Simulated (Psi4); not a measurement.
# TPSS/aug-cc-pVDZ run of C2H5S− (SMILES [CH2-]SC)

What is the vertical singlet–triplet gap of C2H5S− at TPSS/aug-cc-pVDZ? 

The results are computed with Psi4 1.11.

### 1 The molecule

The species is C2H5S− (8 atoms), typed as a singlet with charge -1. As SMILES, `[CH2-]SC`. Geometry: relaxed at GFN2-xTB.

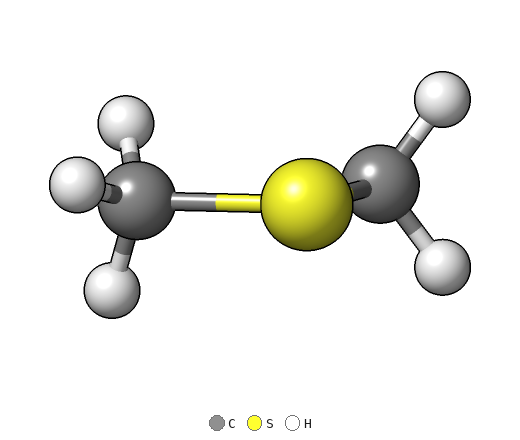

The structure, seen from a chosen angle (carbon grey, sulfur yellow, hydrogen white).

### 2 Energy and forces at TPSS/aug-cc-pVDZ

c2h5s.inp reads:

```
memory 1600 mb

molecule system {
  -1 1
  C     -1.029810     0.931800    -0.552180
  S      0.501360     0.158820    -0.938950
  C      0.760040    -0.802330     0.642290
  H     -1.766110     0.627530    -1.322430
  H     -0.884470     2.025640    -0.652430
  H      0.513400    -0.150050     1.476240
  H      1.801020    -1.118470     0.693790
  H      0.104570    -1.672940     0.653660
  symmetry c1
  no_reorient
  no_com
}

set {
  puream               true
  e_convergence        1e-09
  d_convergence        1e-08
  scf_type             pk
  dft_radial_points    99
  dft_spherical_points 590
}

e, wfn = gradient('tpss/aug-cc-pVDZ', return_wfn=True)
oeprop(wfn, 'WIBERG_LOWDIN_INDICES', 'MAYER_INDICES', 'DIPOLE')
```

Started as:

```sh
$ psi4 -n 1 c2h5s.inp c2h5s.out
```

c2h5s.out:

```text
Psi4 1.11 release

gradient() will perform analytic gradient computation.

   => Loading Basis Set <=

    Name: AUG-CC-PVDZ
    Role: ORBITAL
    Keyword: BASIS

         ---------------------------------------------------------
                                   SCF
                              RKS Reference
                        1 Threads,   1525 MiB Core
         ---------------------------------------------------------

  ==> Geometry <==

    Molecular point group: c1
    Full point group: C1

    Geometry (in Angstrom), charge = -1, multiplicity = 1:

[... 137 lines left out ...]
   @RKS iter   1:  -476.69333600735268    1.22128e-01   9.46891e-03 DIIS/ADIIS
[... 4 lines left out ...]
   @RKS iter   6:  -477.41731943351829   -5.68628e-03   3.18836e-04 DIIS/ADIIS
[... 4 lines left out ...]
   @RKS iter  11:  -477.41821744261460   -8.94602e-10   1.51153e-07 DIIS
[... 30 lines left out ...]
    Final Occupation by Irrep:
[... 12 lines left out ...]
    DFT Exchange-Correlation Energy =     -38.5910917914044944
[... 18 lines left out ...]
 Dipole Y            :         -6.4372234            5.7252088           -0.7120147
[... 117 lines left out ...]
 Dipole Z            :         26.5307751          -25.7639780            0.7667971
[... 41 lines left out ...]
                 1                   2                   3                   4                   5

    1     0.00000000000000     1.92877442071681     0.31438247822148     1.16989984741154     1.16858413746698
    2     1.92877442071681     0.00000000000000     1.52695314548217     0.27024220194304     0.27178131980582
    3     0.31438247822148     1.52695314548217     0.00000000000000     0.03652919258129     0.03642939363208
[... 4 lines of this table left out ...]
    8     0.06180780352623     0.19453396223607     0.99036001688012     0.00804379795624     0.00799069955327

                 6                   7                   8

    1     0.09219159846017     0.06624752914058     0.06180780352623
    2     0.19564726612099     0.18738413888493     0.19453396223607
    3     0.97700654605170     1.00806512121225     0.99036001688012
[... 4 lines of this table left out ...]
    8     0.17956828231442     0.18283711039394     0.00000000000000

  Atomic Valences:

 #  #
 Irrep: 1
      1:    4.801887814943790
      2:    4.575316455189836
      3:    4.889725894061081
      4:    1.735205712717365
      5:    1.735102752162808
      6:    1.646533507209732
      7:    1.639532966529443
      8:    1.625141672860289

    Psi4 run time: 0:01:07.10
```

Run time: 68 s. Hardware: 1 thread of Intel Xeon 6975P-C (Granite Rapids), shared host; peak memory 0.8 GiB.

### 3 The triplet: the energy at UTPSS/aug-cc-pVDZ

run.py reads:

```python
import numpy as np
from ase.calculators.psi4 import Psi4
from ase import Atoms

mol = Atoms(['C', 'S', 'C', 'H', 'H', 'H', 'H', 'H'], positions=[
    [-1.029810, 0.931800, -0.552180],
    [0.501360, 0.158820, -0.938950],
    [0.760040, -0.802330, 0.642290],
    [-1.766110, 0.627530, -1.322430],
    [-0.884470, 2.025640, -0.652430],
    [0.513400, -0.150050, 1.476240],
    [1.801020, -1.118470, 0.693790],
    [0.104570, -1.672940, 0.653660],
])
calc = Psi4(atoms=mol, method='tpss', basis='aug-cc-pVDZ', memory='1600MB', num_threads=1, charge=-1, multiplicity=3, label='c2h5s', reference='uks')
calc.psi4.set_options({'puream': True, 'e_convergence': 1e-09, 'd_convergence': 1e-08, 'scf_type': 'pk', 'dft_radial_points': 99, 'dft_spherical_points': 590, 'maxiter': 200})
mol.calc = calc

print(f'energy: {mol.get_potential_energy():.6f} eV')
```

Started as:

```sh
$ python run.py
```

c2h5s.dat:

```text
=> Loading Basis Set <=

    Name: AUG-CC-PVDZ
    Role: ORBITAL
    Keyword: BASIS

         ---------------------------------------------------------
                                   SCF
                              UKS Reference
                        1 Threads,   1525 MiB Core
         ---------------------------------------------------------

  ==> Geometry <==

    Molecular point group: c1
    Full point group: C1

    Geometry (in Angstrom), charge = -1, multiplicity = 3:

[... 134 lines left out ...]
                        Total Energy        Delta E     RMS |[F,P]|
[... 5 lines left out ...]
   @UKS iter   4:  -477.27537259282383   -7.96647e-04   2.61421e-03 ADIIS/DIIS
[... 4 lines left out ...]
   @UKS iter   9:  -477.35285421886977   -2.24921e-04   4.10562e-05 DIIS
[... 4 lines left out ...]
   @UKS iter  14:  -477.35290950172561   -6.02012e-08   3.86981e-07 DIIS
[... 4 lines left out ...]
   @UKS iter  19:  -477.35290950888088   -2.25668e-11   6.16303e-09 DIIS
[... 12 lines left out ...]
   @S   Expected:                1.000000000E+00
[... 52 lines left out ...]
    One-Electron Energy =                -861.5907201010863901
[... 4 lines left out ...]
    Total Energy =                       -477.3529095088808845
[... 1 line left out ...]
  UHF NO Occupations:
  HONO-2 :   16  A 1.9988254
  HONO-1 :   17  A 1.0000000
  HONO-0 :   18  A 1.0000000
  LUNO+0 :   19  A 0.0011746
  LUNO+1 :   20  A 0.0004022
  LUNO+2 :   21  A 0.0003727
  LUNO+3 :   22  A 0.0003152

Computation Completed

Properties will be evaluated at   0.000000,   0.000000,   0.000000 [a0]

Properties computed using the SCF density matrix

 Multipole Moments:

 ------------------------------------------------------------------------------------
     Multipole            Electronic (a.u.)      Nuclear  (a.u.)        Total (a.u.)
 ------------------------------------------------------------------------------------

 L = 1.  Multiply by 2.5417464519 to convert [e a0] to [Debye]
 Dipole X            :          1.4213588           -1.1741792            0.2471796
 Dipole Y            :          1.2132555           -0.7559710            0.4572845
 Dipole Z            :         -4.3833160            2.9407018           -1.4426142
 Magnitude           :                                                    1.5334088

 ------------------------------------------------------------------------------------

	total time  =        108 seconds =       1.80 minutes
```

On the terminal:

```text
energy: -12989.434291 eV
```

Wall time 1.8 min (1 thread of Intel Xeon 6975P-C (Granite Rapids), shared host); peak memory 0.84 GiB.

### 4 Summary of results

Level: TPSS/aug-cc-pVDZ.

| quantity | value |
| --- | --- |
| singlet: total energy | -477.41822 Eh |
| singlet: HOMO energy | 1.36 eV |
| singlet: LUMO energy | 2.79 eV |
| singlet: HOMO–LUMO gap | 1.43 eV |
| singlet: largest force on an atom | 1.031 eV/Å |
| triplet: total energy | -477.35291 Eh |
| triplet: HOMO energy (highest over α and β) | 1.69 eV |
| triplet: ⟨S²⟩ | 2.005 |
| vertical energy of the triplet above the singlet | 1.777 eV |

**Reading.** The triplet holds its last electron at positive energy: it is probably unbound, and the gap below is then set by the finite basis. The largest force (singlet) is 1.03 eV/Å: the shape isn't a stationary point for this species at this level. At this shape the triplet lies 1.78 eV (41 kcal/mol) above the singlet. The HOMO of this anion lies above zero, so its frontier levels hang on the basis. The HOMO (singlet) lies at positive energy, 1.36 eV, as semi-local functionals often give for anions: either the electron is unbound or self-interaction and a compact basis push the level up; values depend on the basis. The HOMO (triplet) lies at positive energy, 1.69 eV, as semi-local functionals often give for anions: either the electron is unbound or self-interaction and a compact basis push the level up; values depend on the basis.
